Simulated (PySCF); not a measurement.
# C4H3F3S: a changed input and its effect

System: C4H3F3S.
Method of run A: GIAO PBE0/pcSseg-1 NMR shielding, non-relativistic, gas phase (PySCF 2.14.0).

The geometry comes from this level: GFN2-xTB. Text and figures count atoms from 1; the logs count them from 0 in places.

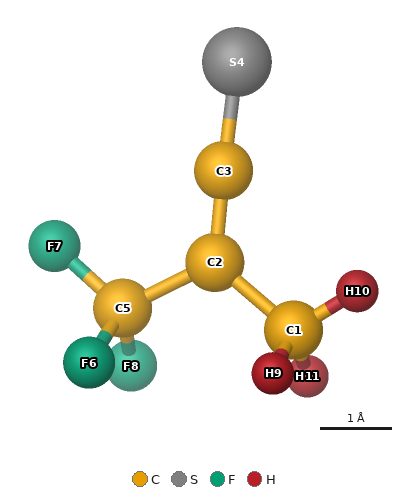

Fig. 1: The structure as given in the input (ball-and-stick view, seen at a tilt; atoms are numbered from 1 in the order of the input).

## The input, run A
```
{"job": {"kind": "nmr", "xc": "PBE0", "basis": "pcSseg-1"}, "charge": 0, "multiplicity": 1}
C     -1.168088     0.647198     0.378003
C      0.207781     0.257878    -0.099080
C      1.111910     1.111460    -0.500325
S      2.155551     2.155711    -0.965777
C      0.492450    -1.215170    -0.088484
F     -0.370385    -1.899499    -0.861851
F      1.720417    -1.522389    -0.520264
F      0.374529    -1.741498     1.144438
H     -1.922052     0.178349    -0.253381
H     -1.284844     1.725494     0.338431
H     -1.311844     0.305136     1.402325
```

The first line tells a small driver script what to run in PySCF; the rest is the geometry in Å.

Command:
```bash
OMP_NUM_THREADS=1 python <driver script> task.json out
```

Hardware: 1 CPU thread, shared host.

## Output (run A)
```
coarse grid: 11088 points
cycle   1  E = -851.0547406978  dE =  1.341e+00  |g| = 8.820e-01  |ddm| = 3.438e+00
cycle   2  E = -850.9110897074  dE =  1.437e-01  |g| = 1.330e+00  |ddm| = 1.267e+00
cycle   3  E = -851.1843966442  dE = -2.733e-01  |g| = 1.276e-01  |ddm| = 8.335e-01
cycle   4  E = -851.1867052075  dE = -2.309e-03  |g| = 8.837e-02  |ddm| = 2.151e-01
cycle   5  E = -851.1889506902  dE = -2.245e-03  |g| = 1.539e-02  |ddm| = 1.018e-01
cycle   6  E = -851.1889970712  dE = -4.638e-05  |g| = 5.021e-03  |ddm| = 1.468e-02
cycle   7  E = -851.1890023745  dE = -5.303e-06  |g| = 1.635e-03  |ddm| = 5.235e-03
final grid: 107512 points
cycle   8  E = -851.2572238285  dE = -2.635e-05  |g| = 1.013e-02  |ddm| = 2.814e-02
cycle   9  E = -851.2571432195  dE =  8.061e-05  |g| = 1.986e-02  |ddm| = 2.831e-02
cycle  10  E = -851.2572485627  dE = -1.053e-04  |g| = 2.090e-03  |ddm| = 2.098e-02
cycle  11  E = -851.2572496813  dE = -1.119e-06  |g| = 4.747e-04  |ddm| = 2.176e-03
cycle  12  E = -851.2572497204  dE = -3.904e-08  |g| = 2.089e-04  |ddm| = 5.191e-04
cycle  13  E = -851.2572497303  dE = -9.912e-09  |g| = 4.518e-05  |ddm| = 1.838e-04
cycle  14  E = -851.2572497307  dE = -3.884e-10  |g| = 1.321e-05  |ddm| = 4.285e-05
converged SCF energy = -851.2572497307

GIAO shielding tensors (ppm)
atom      isotropic    diamagn.    paramagn.     s11        s22        s33       span
  0 C      174.807     242.617     -67.810    165.030    172.124    187.266     22.236
  1 C      106.846     265.047    -158.202     29.562    131.504    159.471    129.909
  2 C      -78.412     261.853    -340.265   -186.054    -55.867      6.687    192.740
  3 S       75.546    1057.460    -981.914   -396.245     24.932    597.950    994.195
  4 C       48.996     237.771    -188.776     32.927     55.065     58.995     26.068
  5 F      243.063     473.789    -230.726    156.878    241.943    330.369    173.490
  6 F      253.655     472.080    -218.425    167.076    243.461    350.428    183.352
  7 F      243.108     473.790    -230.682    156.873    241.909    330.543    173.670
  8 H       29.518      27.771       1.747     24.363     27.947     36.243     11.880
  9 H       29.875      28.449       1.427     25.655     27.694     36.278     10.623
 10 H       29.523      27.777       1.746     24.368     27.954     36.247     11.879
```

For run B the input was changed thus:
```diff
+"pop": false
+"scf": {"conv": 1e-06
+"damp": 0.2}
```

How does run B compare with run A?

Both reach the same energy, so the change doesn't alter the result. No shielding changes by as much as 0.05 ppm. The SCF takes 15 iterations against 14.

## Output (run B)
```
damping 0.20 in the first 6 cycles
final grid: 107512 points
cycle   1  E = -851.1222430251  dE =  1.344e+00  |g| = 8.846e-01  |ddm| = 3.433e+00
cycle   2  E = -851.1392930043  dE = -1.705e-02  |g| = 8.618e-01  |ddm| = 1.004e+00
cycle   3  E = -851.1348797552  dE =  4.413e-03  |g| = 8.342e-01  |ddm| = 1.059e+00
cycle   4  E = -851.0528604211  dE =  8.202e-02  |g| = 1.005e+00  |ddm| = 1.327e+00
cycle   5  E = -850.9262778807  dE =  1.266e-01  |g| = 1.172e+00  |ddm| = 1.846e+00
cycle   6  E = -849.1589622640  dE =  1.767e+00  |g| = 2.818e+00  |ddm| = 3.720e+00
cycle   7  E = -834.9579189754  dE =  1.420e+01  |g| = 6.027e+00  |ddm| = 1.020e+02
cycle   8  E = -851.0393261859  dE = -1.608e+01  |g| = 9.085e-01  |ddm| = 1.018e+02
cycle   9  E = -850.8863447621  dE =  1.530e-01  |g| = 1.160e+00  |ddm| = 2.010e+00
cycle  10  E = -851.2428173337  dE = -3.565e-01  |g| = 2.182e-01  |ddm| = 1.002e+00
cycle  11  E = -851.2551183184  dE = -1.230e-02  |g| = 1.007e-01  |ddm| = 2.924e-01
cycle  12  E = -851.2571594682  dE = -2.041e-03  |g| = 2.166e-02  |ddm| = 7.775e-02
cycle  13  E = -851.2572455982  dE = -8.613e-05  |g| = 4.336e-03  |ddm| = 1.935e-02
cycle  14  E = -851.2572492324  dE = -3.634e-06  |g| = 1.601e-03  |ddm| = 5.180e-03
cycle  15  E = -851.2572496811  dE = -4.487e-07  |g| = 4.616e-04  |ddm| = 1.698e-03
converged SCF energy = -851.2572496811

GIAO shielding tensors (ppm)
atom      isotropic    diamagn.    paramagn.     s11        s22        s33       span
  0 C      174.798     242.615     -67.817    165.021    172.110    187.264     22.243
  1 C      106.842     265.051    -158.208     29.556    131.476    159.495    129.940
  2 C      -78.423     261.857    -340.280   -186.099    -55.908      6.738    192.837
  3 S       75.559    1057.459    -981.900   -395.985     24.971    597.690    993.675
  4 C       48.987     237.771    -188.785     32.901     55.063     58.996     26.096
  5 F      243.056     473.792    -230.736    156.859    241.927    330.381    173.522
  6 F      253.611     472.076    -218.465    167.036    243.402    350.393    183.357
  7 F      243.101     473.793    -230.692    156.853    241.893    330.555    173.702
  8 H       29.519      27.771       1.748     24.366     27.948     36.243     11.877
  9 H       29.875      28.448       1.427     25.654     27.695     36.277     10.622
 10 H       29.524      27.777       1.747     24.370     27.954     36.246     11.876
```

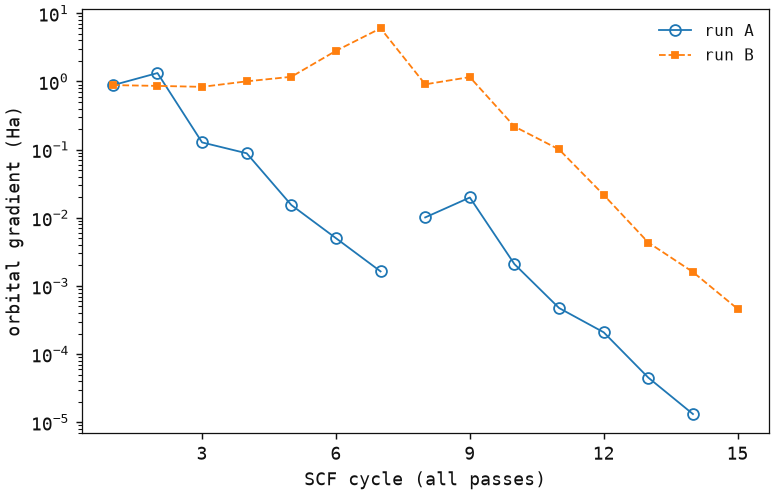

Fig. 2: Convergence of the two runs: orbital gradient against the SCF cycle. A break in a curve parts two SCF passes (coarse and final grid). Run A takes 14 cycles in all, and run B takes 15.

## The two runs side by side

| quantity | run A | run B |
| --- | --- | --- |
| outcome | converged | converged |
| total energy (hartree) | −851.257250 | −851.257250 |
| HOMO (eV) | −7.02 | −7.02 |
| LUMO (eV) | −2.79 | −2.79 |
| dipole moment (D) | 2.28 | 2.28 |
| shielding of C1 (ppm) | 174.8 | 174.8 |
| shielding of C3 (ppm) | −78.4 | −78.4 |
| shielding of S4 (ppm) | 75.5 | 75.6 |
| shielding of C5 (ppm) | 49.0 | 49.0 |
| shielding of F6 (ppm) | 243.1 | 243.1 |
| shielding of F7 (ppm) | 253.7 | 253.6 |
| shielding of F8 (ppm) | 243.1 | 243.1 |
| SCF iterations | 14 | 15 |
| basis functions | 158 | 158 |
| wall time (shared host) | 23 s | 23 s |

Hardware used for the timed runs behind this: one thread of Intel Xeon Platinum 8488C. The machines were shared with other jobs.
